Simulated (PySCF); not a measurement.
C$_{7}$H$_{7}$OSi (doublet)

```xyz
16

O    -2.5735    0.5434    0.0539
C    -1.5220    1.3664   -0.0958
C    -0.2669    0.7815   -0.0823
C     0.9835    1.4202   -0.2192
C     2.1279    0.6633   -0.1838
C     2.0697   -0.7224   -0.0139
C     0.8464   -1.3652    0.1246
C    -0.3252   -0.6399    0.0944
Si   -2.1430   -1.0645    0.2339
H    -1.7512    2.4117   -0.2138
H     1.0222    2.4915   -0.3502
H     3.0919    1.1408   -0.2883
H     2.9849   -1.2948    0.0092
H     0.8129   -2.4379    0.2564
H    -2.6263   -1.4904    1.5448
H    -2.7390   -1.7949   -0.8816
```

Geometry: GFN2-xTB.

All numbers below come from UKS B3LYP, pcH-1 on C H O Si, non-relativistic, mean-field spin-orbit, GIAO (PySCF).

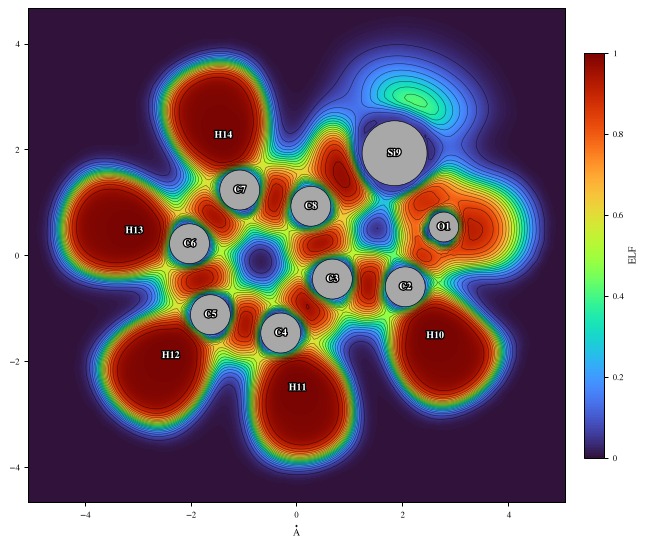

Figure 1. Electron localisation function on the plane of atoms C8, C7 and H14. Grey discs cover the atomic cores.

> Read the bonding off the picture.

Atoms in the plane: O, C, Si and H. C–O (1.34 Å): the ELF peaks at about 0.90 between the atoms (a shared but strongly polarised pair). C–C (1.37 Å): the ELF peaks at about 0.95 between the atoms, as expected for a covalent bond. Si–O (1.67 Å): the ELF peaks at about 0.90 between the atoms; a polar covalent bond. C–Si (1.87 Å): the ELF peaks at about 0.95 between the atoms, as expected for a shared electron pair. C–H (1.08 Å): the ELF climbs to about 1 towards the hydrogen, as it does in any bond to H: an ordinary covalent bond to hydrogen. The ELF also peaks beside O1, away from the bonds: non-bonding electrons, paired or unpaired.

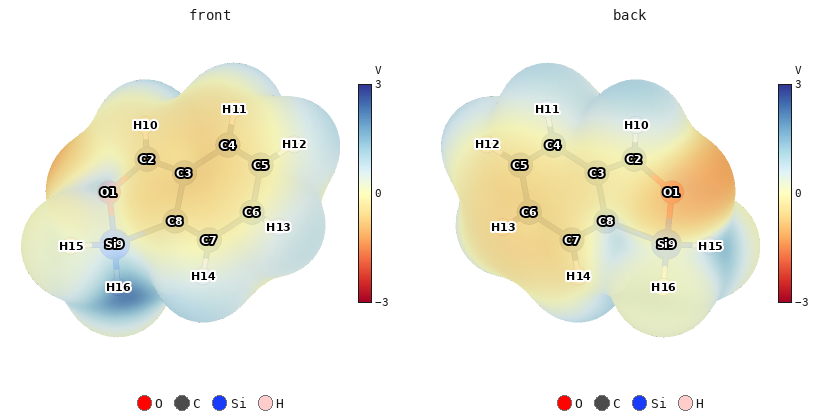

Figure 2. The electrostatic potential painted on the density surface at 0.002 e/bohr³, seen from the front and from behind; red is negative and blue positive.

> Describe the electrostatic potential map.

The most negative region (about −1.2 V) lies over O1, the most positive (about +2.1 V) over Si9. O1 is a likely acceptor of a hydrogen bond.

Timing: the PySCF run behind this (16 atoms in its input) took 2.3 min of wall time on one thread of Arm Neoverse V1, with a peak memory of 1 GiB. The host was shared, so the time is rough.
